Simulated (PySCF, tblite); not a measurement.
**C3H5F3SeSi: geometry, infrared bands and NMR shifts**

Wanted: the infrared bands and NMR shifts of C3H5F3SeSi (`FC(F)(F)[Se]/C=C\[SiH3]`), by calculation.

Programs: tblite 0.8.0 and PySCF 2.14.0, with density-fitted response routines of our own. Each step states its level of theory. These are calculated values for one molecule in the gas phase, unless marked as measured. Atoms count from 0, in the outputs and in this text.

**1. The starting structure**

13 atoms, charge 0, multiplicity 1; geometry from: force field or distance geometry start.

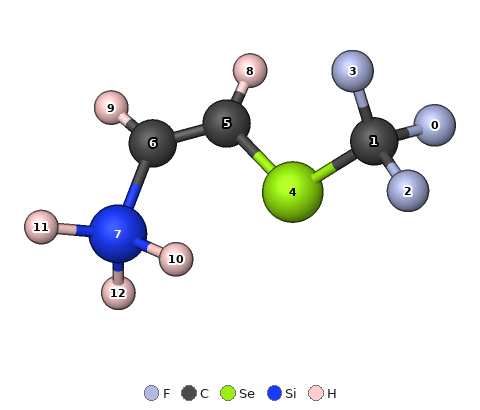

As it starts; fluorine light blue, carbon dark grey, selenium green, silicon blue, hydrogen pink, atoms numbered.

**2. Relaxing the molecule with GFN2-xTB**

What the job is given:

```
{"job": {"kind": "relax", "xc": "GFN2-xTB", "basis": "xTB"}, "charge": 0, "multiplicity": 1}
F      3.295000     0.536900    -1.139400
C      2.661200    -0.113200    -0.087500
F      3.380600    -1.327800     0.049700
F      2.821000     0.698600     1.023200
Se     0.831000    -0.425900    -0.555000
C     -0.322700     1.092200    -0.315400
C     -1.570700     0.843300     0.050400
Si    -2.129600    -0.907600     0.304800
H      0.062900     2.103700    -0.468100
H     -2.285400     1.644300     0.219100
H     -0.936100    -1.763700     0.430700
H     -3.031400    -1.080200     1.434400
H     -2.780100    -1.300200    -0.964500
```

The run is started by

```
$ OMP_NUM_THREADS=1 python probes_run.py task.json out
```

The driver reads the jobs from task.json and runs them one after another.

Output:

```text
step      E/eV     max force
  0    -762.01381    2.851
  1    -762.27552    1.646
  2    -762.36922    1.133
  3    -762.40995    0.873
  4    -762.50289    0.603
  5    -762.52668    0.525
  6    -762.58531    0.536
  7    -762.61288    0.388
  8    -762.63689    0.409
  9    -762.65632    0.389
 10    -762.67428    0.403
 11    -762.68874    0.419
 12    -762.70748    0.384
 13    -762.73237    0.430
 14    -762.75595    0.392
 15    -762.77194    0.275
 16    -762.78180    0.214
 17    -762.78869    0.207
 18    -762.79792    0.300
 19    -762.80824    0.356
 20    -762.81567    0.289
 21    -762.81960    0.209
 22    -762.82261    0.176
 23    -762.82664    0.189
 24    -762.83226    0.220
 25    -762.83821    0.208
 26    -762.84324    0.178
 27    -762.84759    0.165
 28    -762.85168    0.198
 29    -762.85496    0.158
 30    -762.85685    0.098
 31    -762.85815    0.089
 32    -762.85981    0.106
 33    -762.86230    0.153
 34    -762.86515    0.142
 35    -762.86710    0.107
 36    -762.86807    0.089
 37    -762.86878    0.095
 38    -762.86958    0.092
 39    -762.87072    0.085
 40    -762.87158    0.093
 41    -762.87237    0.099
 42    -762.87330    0.088
 43    -762.87448    0.105
 44    -762.87578    0.132
 45    -762.87711    0.149
 46    -762.87864    0.159
 47    -762.88074    0.167
 48    -762.88373    0.172
 49    -762.88762    0.162
 50    -762.89176    0.137
 51    -762.89512    0.178
 52    -762.89821    0.175
 53    -762.90121    0.195
 54    -762.90334    0.321
 55    -762.90811    0.158
 56    -762.91144    0.115
 57    -762.91488    0.110
 58    -762.91869    0.119
 59    -762.92116    0.129
 60    -762.92269    0.094
 61    -762.92379    0.089
 62    -762.92634    0.123
 63    -762.92829    0.132
 64    -762.93051    0.128
 65    -762.93205    0.114
 66    -762.93370    0.097
 67    -762.93534    0.083
 68    -762.93683    0.091
 69    -762.93785    0.097
 70    -762.93860    0.076
 71    -762.93919    0.065
 72    -762.93983    0.054
 73    -762.94042    0.035
 74    -762.94072    0.027
 75    -762.94084    0.023
 76    -762.94093    0.025
 77    -762.94106    0.028
 78    -762.94120    0.029
 79    -762.94131    0.022
 80    -762.94140    0.019
 81    -762.94148    0.022
 82    -762.94161    0.036
 83    -762.94179    0.047
 84    -762.94207    0.053
 85    -762.94246    0.060
 86    -762.94302    0.076
 87    -762.94376    0.090
 88    -762.94459    0.094
 89    -762.94544    0.096
 90    -762.94638    0.087
 91    -762.94707    0.095
 92    -762.94754    0.062
 93    -762.94793    0.084
 94    -762.94827    0.075
 95    -762.94887    0.063
 96    -762.94931    0.040
 97    -762.94973    0.054
 98    -762.95000    0.026
 99    -762.95011    0.026
100    -762.95018    0.016
101    -762.95022    0.014
102    -762.95027    0.013
103    -762.95029    0.015
104    -762.95032    0.015
105    -762.95034    0.012
106    -762.95036    0.006
```

Relaxation path: (not every step is listed)

| step | energy from step 0 (eV) | largest force (eV/Å) |
| --- | --- | --- |
| 0 | 0.0000 | 2.8509 |
| 1 | -0.2617 | 1.6463 |
| 2 | -0.3554 | 1.1335 |
| 3 | -0.3961 | 0.8729 |
| 4 | -0.4891 | 0.6033 |
| 5 | -0.5129 | 0.5255 |
| 6 | -0.5715 | 0.5358 |
| 7 | -0.5991 | 0.3879 |
| 8 | -0.6231 | 0.4092 |
| 17 | -0.7749 | 0.2065 |
| 26 | -0.8294 | 0.1784 |
| 35 | -0.8533 | 0.1070 |
| 44 | -0.8620 | 0.1317 |
| 53 | -0.8874 | 0.1947 |
| 62 | -0.9125 | 0.1227 |
| 71 | -0.9254 | 0.0649 |
| 80 | -0.9276 | 0.0190 |
| 89 | -0.9316 | 0.0960 |
| 98 | -0.9362 | 0.0260 |
| 101 | -0.9364 | 0.0140 |
| 102 | -0.9365 | 0.0130 |
| 103 | -0.9365 | 0.0145 |
| 104 | -0.9365 | 0.0150 |
| 105 | -0.9365 | 0.0117 |
| 106 | -0.9366 | 0.0063 |

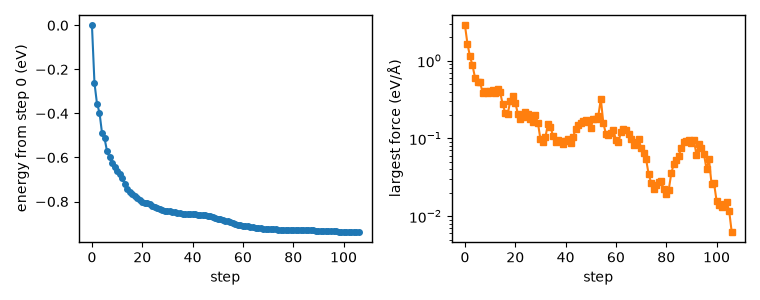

Energy and largest force along the relaxation.

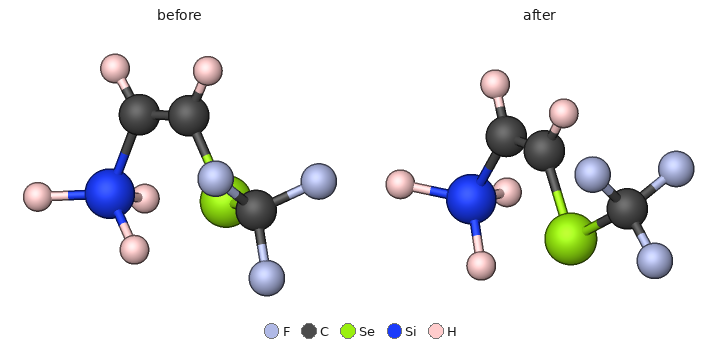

The geometry before (left) and after (right).

Close pairs (by a distance rule), those that changed most:

| bond | before (Å) | after (Å) | change (Å) |
| --- | --- | --- | --- |
| C1–F2 | 1.418 | 1.327 | -0.091 |
| F0–C1 | 1.390 | 1.335 | -0.055 |
| C1–F3 | 1.385 | 1.335 | -0.050 |
| C1–Se4 | 1.915 | 1.961 | +0.046 |
| C6–Si7 | 1.855 | 1.884 | +0.029 |
| Si7–H12 | 1.479 | 1.465 | -0.014 |
| C5–H8 | 1.093 | 1.084 | -0.010 |
| Si7–H11 | 1.456 | 1.464 | +0.008 |

The end geometry stands in the next job.

**3. Infrared spectrum with GFN2-xTB**

What the job is given:

```
{"job": {"kind": "ir", "xc": "GFN2-xTB", "basis": "xTB"}, "charge": 0, "multiplicity": 1}
F      2.726285     0.826598    -1.333764
C      2.732134     0.116572    -0.203754
F      3.767764    -0.712782    -0.244649
F      2.931319     0.978774     0.795437
Se     1.067904    -0.895083     0.025712
C     -0.045919     0.660887     0.033254
C     -1.369136     0.637907     0.093958
Si    -2.429049    -0.918170     0.169656
H      0.533087     1.575793    -0.011352
H     -1.869766     1.598078     0.094763
H     -1.531873    -2.051131     0.441464
H     -3.410518    -0.741627     1.241678
H     -3.106619    -1.075327    -1.120131
```

Output:

```text
mode    cm-1     km/mol
  1      27.1      0.08
  2      45.5      0.43
  3      57.0      0.55
  4      85.4      0.74
  5     133.6      0.53
  6     244.3      0.37
  7     252.5      0.15
  8     285.8      1.08
  9     299.0     27.44
 10     398.4     10.10
 11     465.2     11.77
 12     474.2      4.69
 13     535.0     35.45
 14     540.9     32.29
 15     587.1     76.27
 16     648.6     33.38
 17     681.5     68.80
 18     747.4     32.33
 19     768.2    211.76
 20     771.0    178.14
 21     781.7    403.30
 22     879.3      0.39
 23    1021.6    311.23
 24    1053.2    318.94
 25    1090.3    263.27
 26    1147.4     29.24
 27    1261.7     47.85
 28    1611.0    125.49
 29    2192.6    266.40
 30    2249.5    281.92
 31    2261.4    290.69
 32    3006.9      8.03
 33    3037.1     22.54
```

The strongest bands and the atoms that carry them (share of the mass-weighted mode):

| cm⁻¹ | km/mol | atoms |
| --- | --- | --- |
| 768 | 211.8 | H11 52 %, H12 33 % |
| 782 | 403.3 | H11 25 %, H12 21 %, Si7 20 %, H10 19 % |
| 1022 | 311.2 | C1 62 %, F3 16 %, F0 16 % |
| 1053 | 318.9 | C1 71 %, F0 14 %, F3 14 % |
| 1090 | 263.3 | C1 70 %, F2 26 % |
| 2193 | 266.4 | H10 97 % |
| 2250 | 281.9 | H12 96 % |
| 2261 | 290.7 | H11 96 % |

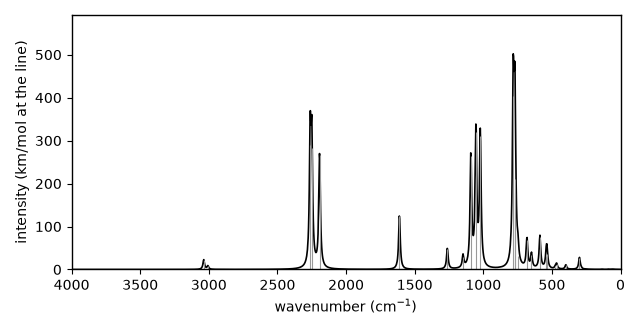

The infrared spectrum from these modes, unscaled. Lines are broadened to a width of 14 cm⁻¹ (Lorentzian).

**4. Nuclear shieldings: PBE0/pcSseg-1**

Same as in step 3 but for these lines:

```diff
@@ -1,2 +1,2 @@
-{"job": {"kind": "ir", "xc": "GFN2-xTB", "basis": "xTB"}, "charge": 0, "multiplicity": 1}
+{"job": {"kind": "nmr", "xc": "PBE0", "basis": "pcSseg-1"}, "charge": 0, "multiplicity": 1}
 F      2.726285     0.826598    -1.333764
```

With the program's defaults for keys left out, this is: GIAO PBE0/pcSseg-1 NMR shielding, non-relativistic, gas phase.

Output:

```text
coarse grid: 57544 points
cycle   1  E = -3106.5686965065  dE =  7.735e-02  |g| = 1.132e+00  |ddm| = 3.437e+00
cycle   2  E = -3106.3463101698  dE =  2.224e-01  |g| = 1.542e+00  |ddm| = 1.321e+00
cycle   3  E = -3106.7298633317  dE = -3.836e-01  |g| = 1.795e-01  |ddm| = 9.572e-01
cycle   4  E = -3106.7347319347  dE = -4.869e-03  |g| = 6.731e-02  |ddm| = 1.734e-01
cycle   5  E = -3106.7354794706  dE = -7.475e-04  |g| = 2.803e-02  |ddm| = 6.776e-02
cycle   6  E = -3106.7356663847  dE = -1.869e-04  |g| = 3.752e-03  |ddm| = 2.119e-02
cycle   7  E = -3106.7356685119  dE = -2.127e-06  |g| = 1.461e-03  |ddm| = 4.858e-03
final grid: 120296 points
cycle   8  E = -3106.7357734014  dE =  2.455e-07  |g| = 1.907e-03  |ddm| = 3.914e-03
cycle   9  E = -3106.7357726764  dE =  7.251e-07  |g| = 2.680e-03  |ddm| = 4.230e-03
cycle  10  E = -3106.7357741533  dE = -1.477e-06  |g| = 2.563e-04  |ddm| = 2.388e-03
cycle  11  E = -3106.7357741685  dE = -1.517e-08  |g| = 3.380e-05  |ddm| = 2.116e-04
cycle  12  E = -3106.7357741687  dE = -2.528e-10  |g| = 1.150e-05  |ddm| = 4.693e-05
converged SCF energy = -3106.7357741687

GIAO shielding tensors (ppm)
atom      isotropic    diamagn.    paramagn.     s11        s22        s33       span
  0 F      212.835     475.088    -262.252    142.471    183.228    312.807    170.336
  1 C       41.528     246.983    -205.454     25.813     42.226     56.546     30.733
  2 F      230.549     468.336    -237.787    157.667    215.944    318.035    160.368
  3 F      215.857     474.850    -258.993    143.196    188.918    315.458    172.262
  4 Se    1178.818    2999.126   -1820.307    640.309   1313.013   1583.132    942.823
  5 C       32.568     257.230    -224.662    -74.271     45.933    126.041    200.312
  6 C       59.791     257.988    -198.197    -50.938     53.905    176.404    227.342
  7 Si     431.018     879.794    -448.776    414.949    419.708    458.395     43.446
  8 H       24.187      32.250      -8.063     20.232     23.103     29.226      8.994
  9 H       25.300      30.475      -5.175     23.620     23.933     28.346      4.726
 10 H       27.431      29.201      -1.770     22.417     29.614     30.262      7.845
 11 H       27.547      28.079      -0.532     24.468     25.175     32.998      8.531
 12 H       27.485      28.168      -0.682     24.354     25.328     32.774      8.420
```

Wall time 58 s (1 thread of Arm Neoverse N1, shared host); peak memory 0.8 GiB.

Shifts follow as δ = σ(reference) − σ, with reference shieldings (ppm) from runs at the same level and on the same kind of geometry: 1H TMS 31.72, 13C TMS 186.9, 29Si TMS 349.2, 19F CFCl3 170.9, 77Se Me2Se 1758. The references are single molecules in the gas phase, so shifts against H2O, NH3, PH3, H3PO4 or CFCl3 are not on the usual liquid scales and can be off by tens of ppm. Atoms listed in one row are averaged.

| atoms | environment | σ (ppm) | δ (ppm) |
| --- | --- | --- | --- |
| C5 | alkene CH | 32.6 | 154.4 |
| C1 | CF3 carbon | 41.5 | 145.4 |
| C6 | alkene CH | 59.8 | 127.1 |
| H8 | hydrogen on an alkene CH | 24.19 | 7.53 |
| H9 | hydrogen on an alkene CH | 25.30 | 6.42 |
| H10, H11, H12 | hydrogen on a silicon bonded to C | 27.49 | 4.23 |
| F0, F2, F3 | fluorine of a CF3 group | 219.7 | -48.8 |
| Se4 | selenium bonded to 2 C | 1179 | 579 |
| Si7 | silicon bonded to C, 3 H | 431.0 | -81.9 |

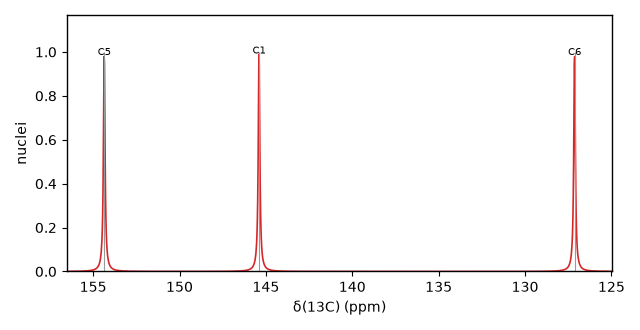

13C lines at the computed shifts, without couplings. Lines are broadened to a width of 0.11 ppm (Lorentzian).

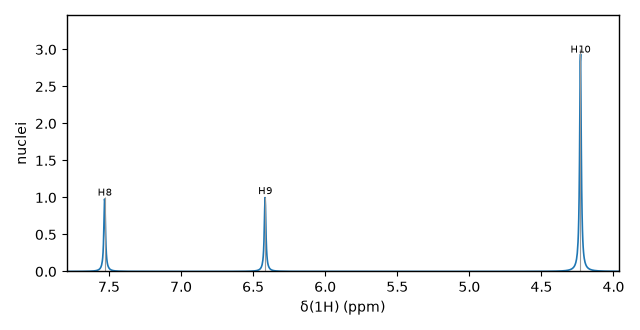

1H lines at the computed shifts, without couplings. Lines are broadened to a width of 0.01 ppm (Lorentzian).

The run also stored atomic charges by several schemes (e):

| atoms | Mulliken | IAO | Hirshfeld | ESP fit |
| --- | --- | --- | --- | --- |
| F0, F2, F3 | -0.25 | -0.27 | -0.09 | -0.13 |
| C1 | 0.71 | 0.68 | 0.23 | 0.38 |
| Se4 | 0.00 | 0.22 | 0.07 | -0.04 |
| C5 | -0.19 | -0.25 | -0.07 | -0.37 |
| C6 | -0.39 | -0.45 | -0.15 | -0.15 |
| Si7 | 0.57 | 0.61 | 0.31 | 0.32 |

ESP fit charges:

F0 -0.14; C1 0.38; F2 -0.10; F3 -0.14; Se4 -0.04; C5 -0.37; C6 -0.15; Si7 0.32; H8 0.25; H9 0.14; H10 -0.01; H11 -0.07; H12 -0.07

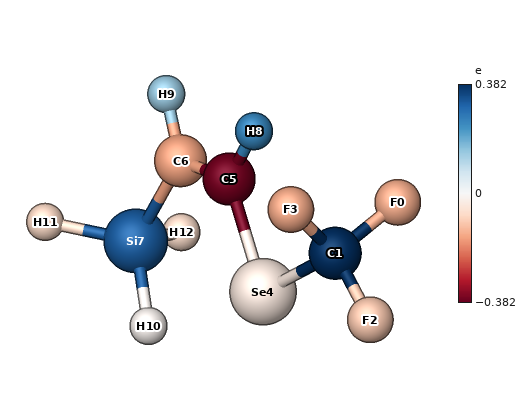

ESP fit charges, as colours on the atoms.

Mayer bond orders: F0–C1 0.99, C1–F2 1.02, C1–F3 0.99, C1–Se4 1.00, Se4–C5 1.01, C5–C6 1.90, C6–Si7 0.88.

**5. Summary of results**

```
                                                                 quantity                    value
                                strongest single infrared mode (GFN2-xTB)     782 cm⁻¹, 403 km/mol
                                             zero-point energy (GFN2-xTB)            42.4 kcal/mol
                                   13C shifts against TMS (PBE0/pcSseg-1)  154.4, 145.4, 127.1 ppm
   1H shifts against TMS (PBE0/pcSseg-1, means over atoms taken as alike)     7.53, 6.42, 4.23 ppm
19F shifts against CFCl3 (PBE0/pcSseg-1, means over atoms taken as alike)                -48.8 ppm
                                77Se shifts against Me2Se (PBE0/pcSseg-1)                  579 ppm
                                  29Si shifts against TMS (PBE0/pcSseg-1)                -81.9 ppm
```

In words: Relaxing lowered the energy by 0.937 eV in 106 steps; the close pair that moved most is C1–F2, from 1.418 to 1.327 Å. All 33 modes are real, so the xTB geometry is a minimum. The strongest single mode, at 782 cm⁻¹, has its largest shares on H11, H12, Si7 and H10 (the list is cut at 4 atoms). GFN2-xTB is a fitted tight-binding method: band positions and strengths are rough. Its intensities can rank the bands wrongly. At PBE0/pcSseg-1: The largest span, 943 ppm, is at Se4, where the paramagnetic term is -1820 ppm. Spin-orbit coupling is left out, which matters for shieldings and couplings at and beside the heavy atoms.
